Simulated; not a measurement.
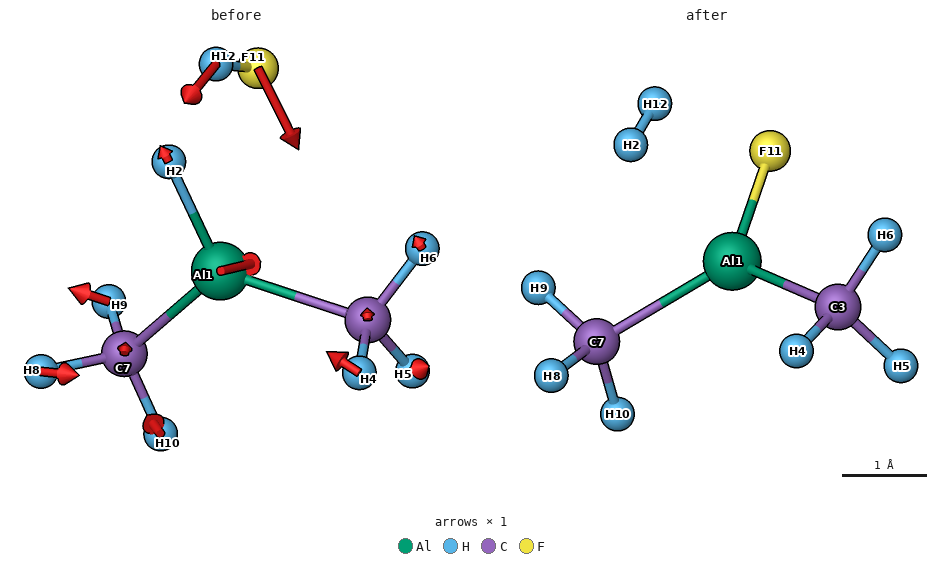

The structure of C₂H₈AlF before (left) and after (right) a relaxation, at one scale. The red arrows give the displacements, at their true length.

The picture is a ball-and-stick view, seen at a tilt.

The run was meant to prepare an end point of a later path (reaction) calculation, from a guessed geometry; whether the relaxed structure still is that end point isn't judged here.

Method: RKS PBE-D4/def2-SVP. Settings: no spin polarisation; force threshold 0.03 eV/Å; at most 50 steps.

> Describe what moved and what it gained.

The atom that moves furthest after the best rigid fit is F11 (1.15 Å). Largest moves by element: F 1.15 Å, H 1.05 Å, Al 0.96 Å, C 0.18 Å. Among the contacts that change: F11–H12 0.938 → 2.452 Å, Al1–F11 2.879 → 1.697 Å, H2–H12 1.856 → 0.773 Å, Al1–H2 1.581 → 2.384 Å. New bonds form, among them: Al1–F11 (2.88 → 1.70 Å), H2–H12 (1.86 → 0.77 Å). Bonds break, among them: Al1–H2 (1.58 → 2.38 Å), F11–H12 (0.94 → 2.45 Å). Among the angles between lasting bonds that change: Al1–C7–H10 113.8° → 110.8°, Al1–C7–H9 109.2° → 112.0°, Al1–C3–H4 110.4° → 112.4°. Among other motions, groups turn about Al1–C7 by about 80°, Al1–C3 by about 55°. The energy falls by 156.6 kJ/mol in 21 accepted moves (24 points after the start). Largest force component: 0.65 eV/Å at the start, 0.02 eV/Å at the end. The line search rejected the trial steps at points 15, 21, 23 of the run, counted from 0. The forces were under the threshold at step 17 (counted from 0), but the run went on from there. Cost: 46 s on 2 threads of Intel(R) Xeon(R) Platinum 8259CL CPU @ 2.50GHz (Skylake/Cascade Lake) (shared host), peak memory 0.15 GiB.
